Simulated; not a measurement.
# ZrPbO3 (model cell, started as cubic perovskite with Zr in the octahedra): a soft mode frozen in, part 2 of 2

Wanted: the energy along a soft mode of ZrPbO3 (model cell, started as cubic perovskite with Zr in the octahedra) and the structure at the end.

DFT LDA, scalar-relativistic, plane waves, PAW; PAW set soft_1.

So far, highest frequency on the path or at a solved wavevector (cm⁻¹): step 2 (response at finite wavevector) 858. Also lowest frequency on the path (cm⁻¹): step 2 -193.

**4. The mode frozen in, largest atomic shift 0.45 Å**

The atoms are moved along the unstable eigenvector, the largest shift by 0.45 Å, with the cell fixed.

input.yaml

```yaml
crystal:
  lattice:
    - [0.0, -4.108431557, -4.108431557]
    - [0.0, -4.108431557, 4.108431557]
    - [-8.216863114, -4.108431557, 0.0]
  atoms:
    - { symbol: Pb, position: [0.75, 0.75, 0.5] }
    - { symbol: Pb, position: [0.25, 0.25, 0.5] }
    - { symbol: Pb, position: [0.5, 0.5, 0.0] }
    - { symbol: Pb, position: [0.0, 0.0, 0.0] }
    - { symbol: Zr, position: [0.375, 0.875, 0.25] }
    - { symbol: Zr, position: [0.875, 0.375, 0.25] }
    - { symbol: Zr, position: [0.125, 0.625, 0.75] }
    - { symbol: Zr, position: [0.625, 0.125, 0.75] }
    - { symbol: O, position: [0.5702345751, 0.5702345751, 0.25] }
    - { symbol: O, position: [0.1797654249, 0.1797654249, 0.25] }
    - { symbol: O, position: [0.4297654249, 0.4297654249, 0.75] }
    - { symbol: O, position: [0.8202345751, 0.8202345751, 0.75] }
    - { symbol: O, position: [0.6797654249, 0.0702345751, 0.25] }
    - { symbol: O, position: [0.0702345751, 0.6797654249, 0.25] }
    - { symbol: O, position: [0.3202345751, 0.9297654249, 0.75] }
    - { symbol: O, position: [0.9297654249, 0.3202345751, 0.75] }
    - { symbol: O, position: [0.25, 0.75, 0.5] }
    - { symbol: O, position: [0.75, 0.25, 0.5] }
    - { symbol: O, position: [0.0, 0.5, 0.0] }
    - { symbol: O, position: [0.5, 0.0, 0.0] }
kpoints:
  mp_grid: { grid: [6, 6, 6] }
hamiltonian:
  xc: lda
  pseudopotentials: { kind: paw, paw: { folder: soft_1 }, xc_functional: pbe }
scf:
  occupations: { method: gaussian, width: 0.02 }
output:
  forces: true
  stress: true
  eigenvalues: true
```

Started as:

```console
$ dft run input.yaml --threads 4 --pin off --max-ram 16384MiB --backend cpu --events-out ev --progress --plain --runs-dir out
```

Numbers of over 12 decimals in the logs are rounded to 6 here.

The program printed:

```text
[...]
Crystal: 20 atoms, lattice volume = 277.388 Å³
Basis set: ecut = 420 eV, 5419 PW (Γ)
Bands: 108, of which v1, the nominal top of the filled ones, is band 88 counted from 1 (87 counted from 0)
Symmetry: 16 space group operations
[...]
k-points: 30 of 216
[...]
k-point 0: bands = [... 84 lower, 9.2761, 9.2761, 9.4107, 10.2594, 13.3263, 13.3263, 13.6037, 13.6348, ... 10 higher]
  k-point 1: bands = [... 84 lower, 9.3342, 9.3342, 9.4403, 10.1367, 13.4614, 13.4614, 13.6049, 13.6335, ... 10 higher]
  k-point 2: bands = [... 84 lower, 9.4677, 9.4677, 9.5093, 9.8762, 13.6079, 13.6305, 13.8017, 13.8017, ... 10 higher]
  k-point 29: bands = [... 84 lower, 9.5106, 9.5859, 9.8280, 9.9127, 12.3896, 12.6837, 13.4396, 13.5028, ... 10 higher]
[key lines of the parts left out:]
SCF converged after 8 iterations
Free energy (F): -69409.742714 eV
Fermi energy:    11.258150 eV
P = ⅓ Tr σ = -2.8310 GPa (-28.310 kbar)
```

It took 18 s on 4 threads of Arm Neoverse V1, shared host; peak memory 1.3 GiB; 70 s of CPU time.

Numbers from this step:

```yaml
pressure: -2.831 GPa
gap_on_the_k_mesh: 1.998 eV
energy_from_the_undistorted_cell: -35.63 meV/atom
```

The energy, extrapolated to zero smearing, is -35.63 meV/atom against the undistorted cell.

The run ends at a pressure of -2.83 GPa, with forces up to 0.072 eV/Å.

**5. Energy along the mode, all amplitudes (two of the runs are shown above)**

An imaginary frequency means negative curvature, so the energy should fall and then rise again as anharmonic terms take over.

Numbers from this step:

```
depth at the lowest point sampled  : 35.63 meV/atom
largest atomic shift at that point : 0.45 Å
```

Energy from the parent against largest atomic shift:

| largest atomic shift (Å) | energy from the parent (meV/atom) |
| --- | --- |
| 0.000 | 0 |
| 0.040 | -0.676 |
| 0.080 | -2.66 |
| 0.140 | -7.75 |
| 0.220 | -17.2 |
| 0.320 | -29.3 |
| 0.450 | -35.6 |
| 0.600 | -10.6 |

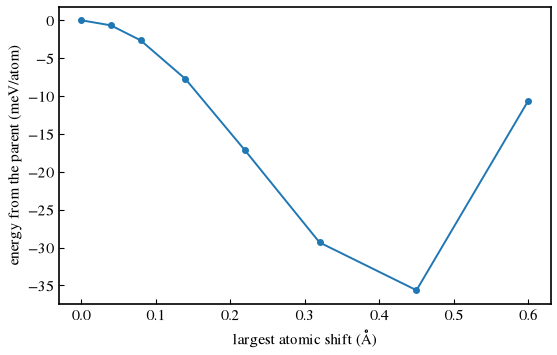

Energy from the parent against largest atomic shift.

Displacement at unit largest shift by atom:

| atom | x (Å) | y (Å) | z (Å) | size |
| --- | --- | --- | --- | --- |
| Pb1 | 0.00 | 0.00 | 0.00 | 0.00 |
| Pb2 | 0.00 | 0.00 | 0.00 | 0.00 |
| Pb3 | 0.00 | 0.00 | 0.00 | 0.00 |
| Pb4 | 0.00 | 0.00 | 0.00 | 0.00 |
| Zr5 | 0.00 | 0.00 | 0.00 | 0.00 |
| Zr6 | 0.00 | 0.00 | 0.00 | 0.00 |
| Zr7 | 0.00 | 0.00 | 0.00 | 0.00 |
| Zr8 | 0.00 | 0.00 | 0.00 | 0.00 |
| O9 | 0.00 | 1.00 | 0.00 | 1.00 |
| O10 | 0.00 | -1.00 | 0.00 | 1.00 |
| O11 | 0.00 | -1.00 | 0.00 | 1.00 |
| O12 | 0.00 | 1.00 | 0.00 | 1.00 |
| O13 | 0.00 | 0.00 | -1.00 | 1.00 |
| O14 | 0.00 | 0.00 | 1.00 | 1.00 |
| O15 | 0.00 | 0.00 | 1.00 | 1.00 |
| O16 | 0.00 | 0.00 | -1.00 | 1.00 |
| O17 | 0.00 | 0.00 | 0.00 | 0.00 |
| O18 | 0.00 | 0.00 | 0.00 | 0.00 |
| O19 | 0.00 | 0.00 | 0.00 | 0.00 |
| O20 | 0.00 | 0.00 | 0.00 | 0.00 |

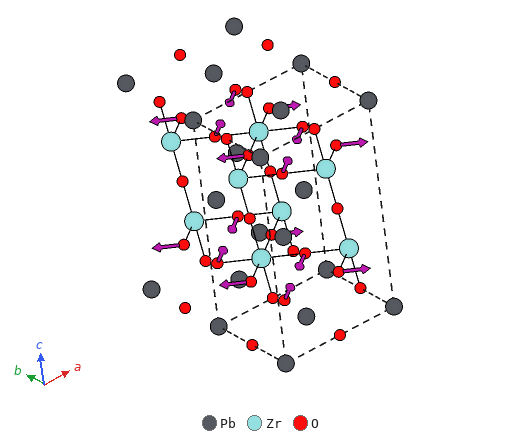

Displacement at unit largest shift as arrows, the longest 1 Å. 1×2×1 cells are drawn. Some periodic images of atoms are drawn too.

The lowest of the steps tried is at 0.45 Å, 35.6 meV/atom below the parent; the bottom of the well need not coincide with a step.

**6. Relaxation from the frozen mode**

Starting from the lowest point found, all atoms and the cell are let go, so that strain and other modes of the same symmetry can join in.

input.yaml: that of step 4 with these lines changed.

```diff
@@ -32,3 +32,3 @@
 scf:
-  occupations: { method: gaussian, width: 0.02 }
+  occupations: { method: fixed }
 output:
@@ -37 +37,6 @@
   eigenvalues: true
+relax:
+  adjacent_minimum: "off"
+  f_tol: 0.002
+  max_steps: 120
+  cell: { stress_tol: 0.03 }
```

The program printed:

```text
[...]
Crystal: 20 atoms, lattice volume = 277.388 Å³
Basis set: ecut = 420 eV, 5419 PW (Γ)
Bands: 108, of which v1, the nominal top of the filled ones, is band 88 counted from 1 (87 counted from 0)
Symmetry: 16 space group operations
[...]
k-points: 30 of 216
[...]
SCF iter   1: F=—  HF=-69414.373638 eV  |F-HF|=—  |Δ(HF+E_count)|=         —  Δρ=5.32e-2  dr2=1.31e1  ethr=3.10e-3  ⟨swp⟩=4.9  Hψ=10126  notcnv=0  defer=496
[...]
SCF iter  10: F=-69409.742714 eV  HF=-69409.742714 eV  |F-HF|=6.50e-8  |Δ(HF+E_count)|=   4.33e-8  Δρ=5.56e-6  dr2=7.85e-8  ethr=5.68e-11  ⟨swp⟩=12.9  Hψ=18953  notcnv=0
SCF 1 converged in 10 iterations: F = -69409.742714 eV  dr2 = 7.85e-8
[...]
relax step   1: F+E_penalty+E_count = -69409.74271395 eV  Δ(F+E_penalty+E_count) = +0.000e0 eV  max|allowed force component| = 6.963e-2 eV/Å  Δτ_max = 0.0000 Å  P = -2.831 GPa  Ω = 277.388 Å³  (10 SCF iters, dr2 threshold 1.00e-7 eV, accepted)
Crystal: 20 atoms, lattice volume = 269.248 Å³
Basis set: ecut = 420 eV, 5283 PW (Γ)
[...]
iter 1 solved again at ethr=4.20e-5 eV; its pass at ethr=3.10e-3 eV (dr2=7.40e-2 eV) is discarded
[...]
SCF iter   7: F=-69409.864657 eV  HF=-69409.864657 eV  |F-HF|=3.32e-8  |Δ(HF+E_count)|=   1.21e-7  Δρ=5.10e-6  dr2=7.94e-8  ethr=1.14e-9  ⟨swp⟩=14.1  Hψ=19252  notcnv=0
SCF 2 converged in 7 iterations: F = -69409.864657 eV  dr2 = 7.94e-8
[...]
relax step   2: F+E_penalty+E_count = -69409.86465655 eV  Δ(F+E_penalty+E_count) = -1.219e-1 eV  max|allowed force component| = 2.829e-2 eV/Å  Δτ_max = 0.0243 Å  P = +2.058 GPa  Ω = 269.248 Å³  energy of the carried Pulay correction = +2.266e-2 eV  (7 SCF iters, dr2 threshold 2.00e-6 eV, accepted)
Crystal: 20 atoms, lattice volume = 271.768 Å³
Basis set: ecut = 420 eV, 5347 PW (Γ)
[...]
SCF iter   6: F=-69409.881283 eV  HF=-69409.881284 eV  |F-HF|=2.40e-8  |Δ(HF+E_count)|=   4.71e-7  Δρ=9.30e-6  dr2=2.03e-7  ethr=1.14e-9  ⟨swp⟩=12.6  Hψ=18131  notcnv=0
SCF 3 converged in 6 iterations: F = -69409.881283 eV  dr2 = 2.03e-7
relax step   3: F+E_penalty+E_count = -69409.88128349 eV  Δ(F+E_penalty+E_count) = -1.663e-2 eV  max|allowed force component| = 1.262e-2 eV/Å  Δτ_max = 0.0027 Å  P = +0.224 GPa  Ω = 271.768 Å³  energy of the carried Pulay correction = +1.557e-2 eV  (6 SCF iters, dr2 threshold 2.00e-6 eV, accepted)
[...]
relax step   4: F+E_penalty+E_count = -69409.88188898 eV  Δ(F+E_penalty+E_count) = -6.055e-4 eV  max|allowed force component| = 3.434e-3 eV/Å  Δτ_max = 0.0003 Å  P = -0.003 GPa  Ω = 272.044 Å³  energy of the carried Pulay correction = +1.480e-2 eV  (4 SCF iters, dr2 threshold 1.29e-6 eV, accepted)
[...]
relax step   5: F+E_penalty+E_count = -69409.88185970 eV  Δ(F+E_penalty+E_count) = +2.928e-5 eV  max|allowed force component| = 4.406e-3 eV/Å  Δτ_max = 0.0019 Å  P = +0.012 GPa  Ω = 272.054 Å³  energy of the carried Pulay correction = +1.477e-2 eV  (6 SCF iters, dr2 threshold 5.36e-9 eV, rejected (line search))
[...]
relax step   6: F+E_penalty+E_count = -69409.88190055 eV  Δ(F+E_penalty+E_count) = -1.157e-5 eV  max|allowed force component| = 9.475e-5 eV/Å  Δτ_max = 0.0006 Å  P = -0.001 GPa  Ω = 272.047 Å³  energy of the carried Pulay correction = +1.479e-2 eV  (8 SCF iters, accepted)
[...]
relax step   7: F+E_penalty+E_count = -69409.87066778 eV  Δ(F+E_penalty+E_count) = +1.123e-2 eV  max|allowed force component| = 3.795e-4 eV/Å  Δτ_max = 0.0000 Å  P = -0.079 GPa  Ω = 272.047 Å³  stress off target by 1.22e-1 GPa  SCF on the basis re-selected at this cell (its energy is not comparable with the rows above)  (7 SCF iters)
[...]
relax step   8: F+E_penalty+E_count = -69409.87116437 eV  Δ(F+E_penalty+E_count) = -4.966e-4 eV  max|allowed force component| = 4.305e-4 eV/Å  Δτ_max = 0.0010 Å  P = +0.002 GPa  Ω = 271.900 Å³  energy of the carried Pulay correction = +4.127e-4 eV  (5 SCF iters, dr2 threshold 3.70e-8 eV, accepted)
[...]
SCF iter   6: F=-69409.870538 eV  HF=-69409.870538 eV  |F-HF|=1.46e-11  |Δ(HF+E_count)|=  5.82e-11  Δρ=5.46e-8  dr2=6.61e-12  ethr=1.00e-12  ⟨swp⟩=3.9  Hψ=10571  notcnv=0
SCF 9 converged in 6 iterations: F = -69409.870538 eV  dr2 = 6.61e-12
relax step   9: F+E_penalty+E_count = -69409.87053821 eV  Δ(F+E_penalty+E_count) = +6.262e-4 eV  max|allowed force component| = 4.209e-4 eV/Å  Δτ_max = 0.0000 Å  P = +0.000 GPa  Ω = 271.900 Å³  stress off target by 3.03e-3 GPa  SCF on the basis re-selected at this cell (its energy is not comparable with the rows above)  (6 SCF iters)
[...]
SCF converged after 6 iterations
Free energy (F): -69409.870538 eV
[...]
Internal energy: -69409.870538 eV  (E = F + TS)
E sigma→0 (E₀):  -69409.870538 eV
Fermi energy:    10.548463 eV
[...]
--- Forces (eV/Å), atoms counted from 1 ---
  atom   1  Pb     0.00000000     0.00000000    -0.00000000
  atom   2  Pb    -0.00000000    -0.00000000     0.00000000
  atom   3  Pb     0.00000000    -0.00000000    -0.00000000
  atom   4  Pb     0.00000000    -0.00000000     0.00000000
  atom   5  Zr     0.00042090     0.00000000     0.00000000
  atom   6  Zr     0.00042090    -0.00000000    -0.00000000
  atom   7  Zr    -0.00042090     0.00000000     0.00000000
  atom   8  Zr    -0.00042090     0.00000000    -0.00000000
  atom   9  O     -0.00010382     0.00003574    -0.00000000
  atom  10  O     -0.00010382    -0.00003574     0.00000000
  atom  11  O      0.00010382    -0.00003574     0.00000000
  atom  12  O      0.00010382     0.00003574    -0.00000000
  atom  13  O     -0.00010382     0.00000000    -0.00003574
  atom  14  O     -0.00010382    -0.00000000     0.00003574
  atom  15  O      0.00010382    -0.00000000     0.00003574
  atom  16  O      0.00010382     0.00000000    -0.00003574
  atom  17  O      0.00000000     0.00000000     0.00000000
  atom  18  O     -0.00000000    -0.00000000    -0.00000000
  atom  19  O      0.00000000    -0.00000000    -0.00000000
  atom  20  O     -0.00000000     0.00000000    -0.00000000
  max |Σ_I F_I| component: 6.94e-18 eV/Å
--- Stress (GPa, compression-positive) ---
        0.003028       0.000000       0.000000
        0.000000      -0.001045       0.000000
        0.000000       0.000000      -0.001045
  P = ⅓ Tr σ = 0.0003 GPa (0.003 kbar)
--- Band table (eV; the first three rows and the last of 30) ---
  k-point 0: bands = [... 84 lower, 9.6176, 9.6176, 9.6819, 10.5485, 13.6443, 13.6443, 14.0262, 14.0460, ... 16 higher]
  k-point 1: bands = [... 84 lower, 9.6225, 9.6225, 9.7107, 10.4217, 13.7684, 13.7684, 14.0264, 14.0457, ... 16 higher]
  k-point 2: bands = [... 84 lower, 9.7242, 9.7242, 9.7778, 10.1499, 14.0270, 14.0451, 14.0853, 14.0853, ... 16 higher]
  k-point 29: bands = [... 84 lower, 9.7388, 9.9000, 10.1476, 10.2916, 12.6858, 12.9790, 13.7368, 13.8176, ... 16 higher]
--- Relaxed structure (7 steps of the walk, 6 accepted, 2 SCFs on fresh bases) ---
  F+E_penalty+E_count = -69409.87053821 eV   max|allowed force component| = 4.209e-4 eV/Å   (the final SCF, on the basis selected at the relaxed cell)
  cell:  # Å, volume = 271.8998 Å³
    - [0, -4.044520, -4.044520]
    - [0, -4.044520, 4.044520]
    - [-8.310837, -4.044520, 0]
  atoms:
    - { symbol: Pb, position: [0.750000, 0.750000, 0.500000] }
    - { symbol: Pb, position: [0.250000, 0.250000, 0.500000] }
    - { symbol: Pb, position: [0.500000, 0.500000, 0] }
    - { symbol: Pb, position: [0, 0, 0] }
    - { symbol: Zr, position: [0.374865, 0.874865, 0.250269] }
    - { symbol: Zr, position: [0.874865, 0.374865, 0.250269] }
    - { symbol: Zr, position: [0.125135, 0.625135, 0.749731] }
    - { symbol: Zr, position: [0.625135, 0.125135, 0.749731] }
    - { symbol: O, position: [0.567405, 0.567405, 0.250427] }
    - { symbol: O, position: [0.182169, 0.182169, 0.250427] }
    - { symbol: O, position: [0.432595, 0.432595, 0.749573] }
    - { symbol: O, position: [0.817831, 0.817831, 0.749573] }
    - { symbol: O, position: [0.682169, 0.067405, 0.250427] }
    - { symbol: O, position: [0.067405, 0.682169, 0.250427] }
    - { symbol: O, position: [0.317831, 0.932595, 0.749573] }
    - { symbol: O, position: [0.932595, 0.317831, 0.749573] }
    - { symbol: O, position: [0.25, 0.75, 0.500000] }
    - { symbol: O, position: [0.75, 0.25, 0.500000] }
    - { symbol: O, position: [0.0, 0.500000, 0] }
    - { symbol: O, position: [0.500000, 0.0, 0] }
```

It took 3.1 min on 4 threads; peak memory 1.3 GiB.

Step by step:

| step | energy less that of the first step (eV) | largest force component (eV/Å) | pressure (GPa) | volume (Å³) |
| --- | --- | --- | --- | --- |
| 1 | 0.0000 | 0.0696 | -2.83 | 277.39 |
| 2 | -0.1219 | 0.0283 | 2.06 | 269.25 |
| 3 | -0.1386 | 0.0126 | 0.22 | 271.77 |
| 4 | -0.1392 | 0.0034 | 0.00 | 272.04 |
| 5 | -0.1391 | 0.0044 | 0.01 | 272.05 |
| 6 | -0.1392 | 0.0001 | 0.00 | 272.05 |
| 7* | -0.1280 | 0.0004 | -0.08 | 272.05 |
| 8 | -0.1284 | 0.0004 | 0.00 | 271.90 |
| 9* | -0.1278 | 0.0004 | 0.00 | 271.90 |

Relaxation steps marked * repeat the geometry before them on a plane-wave basis chosen anew for their cell, so energy and pressure can jump there. Relaxation step 5 was tried and not accepted.

The run keeps the 16 symmetry operations that it works with, so distortions that break them were not tested.

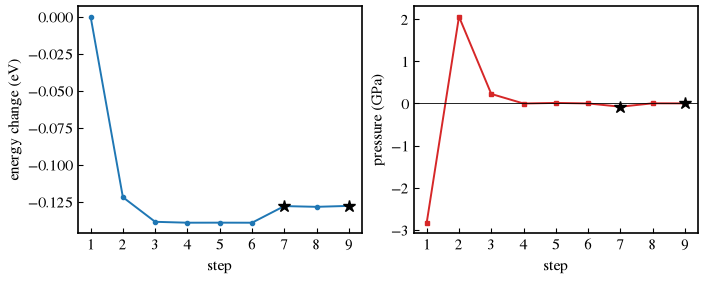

Energy and pressure along the relaxation. Stars mark steps on a basis chosen anew.

| conventional cell, symmetrised | before | after | change |
| --- | --- | --- | --- |
| a (Å) | 5.810 | 5.720 | -1.6 % |
| b (Å) | 5.810 | 5.720 | -1.6 % |
| c (Å) | 16.434 | 16.622 | +1.1 % |
| volume (Å³/atom) | 13.87 | 13.59 | -2.0 % |

The atoms that moved most (Å, as changes of fractional coordinates times the final cell):

| atom | dx | dy | dz | length |
| --- | --- | --- | --- | --- |
| O12 | 0.004 | 0.021 | 0.000 | 0.021 |
| O15 | 0.004 | 0.000 | 0.021 | 0.021 |
| O13 | -0.004 | 0.000 | -0.021 | 0.021 |
| O14 | -0.004 | 0.000 | 0.021 | 0.021 |
| O16 | 0.004 | 0.000 | -0.021 | 0.021 |
| O9 | -0.004 | 0.021 | 0.000 | 0.021 |
| O10 | -0.004 | -0.021 | 0.000 | 0.021 |
| O11 | 0.004 | -0.021 | 0.000 | 0.021 |

This step gave:

```
pressure          : 3.13e-4 GPa
gap on the k-mesh : 2.006 eV
volume per atom   : 13.59 Å³
```

The distorted start has space group I4/mcm; the relaxation ends in I4/mcm.

**7. The new phase in its own primitive cell**

The relaxed structure is symmetrised, reduced to its primitive cell and relaxed tightly, as its phonons need.

input.yaml

```yaml
crystal:
  lattice:
    - [-2.8599077895, 2.8599077895, 8.3108370721]
    - [2.8599077895, -2.8599077895, 8.3108370721]
    - [2.8599077895, 2.8599077895, -8.3108370721]
  atoms:
    - { symbol: Pb, position: [0.75, 0.25, 0.5] }
    - { symbol: Pb, position: [0.25, 0.75, 0.5] }
    - { symbol: Pb, position: [0.0, 0.5, 0.5] }
    - { symbol: Pb, position: [0.5, 0.0, 0.5] }
    - { symbol: Zr, position: [0.6251345879, 0.6251345879, 0.0] }
    - { symbol: Zr, position: [0.1251345879, 0.1251345879, 0.0] }
    - { symbol: Zr, position: [0.8748654121, 0.8748654121, 0.0] }
    - { symbol: Zr, position: [0.3748654121, 0.3748654121, 0.0] }
    - { symbol: O, position: [0.3178314606, 0.8178314606, 0.8852363804] }
    - { symbol: O, position: [0.9325950803, 0.4325950803, 0.1147636196] }
    - { symbol: O, position: [0.6821685394, 0.1821685394, 0.1147636196] }
    - { symbol: O, position: [0.0674049197, 0.5674049197, 0.8852363804] }
    - { symbol: O, position: [0.8178314606, 0.9325950803, 0.5] }
    - { symbol: O, position: [0.4325950803, 0.3178314606, 0.5] }
    - { symbol: O, position: [0.1821685394, 0.0674049197, 0.5] }
    - { symbol: O, position: [0.5674049197, 0.6821685394, 0.5] }
    - { symbol: O, position: [0.75, 0.75, 0.0] }
    - { symbol: O, position: [0.25, 0.25, 0.0] }
    - { symbol: O, position: [0.0, 0.0, 0.0] }
    - { symbol: O, position: [0.5, 0.5, 0.0] }
kpoints:
  mp_grid: { grid: [8, 8, 8] }
hamiltonian:
  xc: lda
  pseudopotentials: { kind: paw, paw: { folder: soft_1 }, xc_functional: pbe }
scf:
  occupations: { method: fixed }
output:
  forces: true
  stress: true
  eigenvalues: true
relax:
  adjacent_minimum: "off"
  f_tol: 0.001
  max_steps: 60
  cell: { stress_tol: 0.01 }
```

The program printed:

```text
[...]
- { symbol: O, position: [0.817831, 0.932595080275, 0.5] }
    - { symbol: O, position: [0.432595, 0.317831, 0.5] }
    - { symbol: O, position: [0.182169, 0.067405, 0.5] }
    - { symbol: O, position: [0.567404919725, 0.682169, 0.5] }
    - { symbol: O, position: [0.750000, 0.750000, 0.0] }
    - { symbol: O, position: [0.250000, 0.250000, 0.0] }
    - { symbol: O, position: [0.0, 0.0, 0.0] }
    - { symbol: O, position: [0.500000, 0.500000, 0.0] }
[key lines of the parts left out:]
SCF converged after 7 iterations
Free energy (F): -69409.870572 eV
Fermi energy:    10.548465 eV
P = ⅓ Tr σ = 0.0002 GPa (0.002 kbar)
```

It took 89 s on 4 threads; peak memory 1.7 GiB.

Little changed from the start: no atom moved by 0.005 Å and no cell edge by 0.1 %.

This step gave:

```
pressure           : 1.60e-4 GPa
direct gap on mesh : 2.182 eV
```

The largest force component left is 0.42 meV/Å and the pressure is 0.000 GPa, within the tolerances set. The cell now holds 13.59 Å³/atom.

**8. The phases reached**

The phases reached along the modes that were followed are set side by side.

Energies are those of the first relaxation, on the mesh of the frozen mode; space group, volume and gap are those of the last relaxation. Phases, by row:

| mode frozen in | space group | energy from parent (meV/atom) | volume (Å³/atom) | gap on mesh (eV) | lowest zone-centre optical mode (cm⁻¹) | largest shift (Å) |
| --- | --- | --- | --- | --- | --- | --- |
| parent | Pm-3m | 0 | 13.87 | 2.365 | – | – |
| q = (-0.5, -0.5, -0.5), 193i cm⁻¹ | I4/mcm | -44.5 | 13.59 | 2.013 | -100.6 | 0.47 |
| q = (-0.5, -0.5, -0.5), 193i cm⁻¹ | R-3c | -50.6 | 13.61 | 2.695 | – | 0.399 |
| q = (-0.5, -0.5, -0.5), 193i cm⁻¹ | Imma | -54.31 | 13.6 | 2.014 | – | 0.466 |
| q = (0.25, -0.5, -0.5), 190i cm⁻¹ | I4/mcm | -42.02 | 13.59 | 2.006 | – | 0.464 |

**9. Outcome**

| Quantity | Value |
| --- | --- |
| unstable mode of the parent | q = (0.25, -0.5, -0.5), 190i cm⁻¹ |
| depth at the lowest point sampled | 35.6 meV/atom |
| largest atomic shift at that point | 0.45 Å |
| space group reached (within 0.01 Å) | I4/mcm |
| energy gained over the parent (first relaxation, on the mesh of the frozen mode) | 42.0 meV/atom |
| volume per atom, phase reached | 13.6 Å³ |
| gap on the k-mesh, phase reached | 2.01 eV |

**Reading.** Along this mode the structure falls into I4/mcm, 42.0 meV/atom below the parent. At the parent's cell the well is 35.63 meV/atom deep on the steps tried, with its lowest point at a shift of 0.45 Å. Relaxing atoms and cell changes the gain by +6.39 meV/atom against the lowest step (energies at zero smearing). The modes of the phase reached were not computed on this path. Of the 4 patterns followed to their end from this parent, this one ends 12.3 meV/atom above the lowest, Imma. Each path keeps the symmetry of its pattern, so a lower phase may lie along a pattern not tried. Spin-orbit coupling is left out, which can matter for the heavy elements here. The PAW files were made for PBE and serve the other functionals too. The starting cell was built on a prototype and not taken from a measurement, so the phase need not exist.

[Logs are printed without paths, hosts, clocks, repeated set-up lines and the standing remarks that a program may print on its own settings, such as how far it seeks lower states.]

[Hosts, paths, dates, database ids (printed as entryN), source tags and the programs' standing remarks are cut or masked in the printed files.]
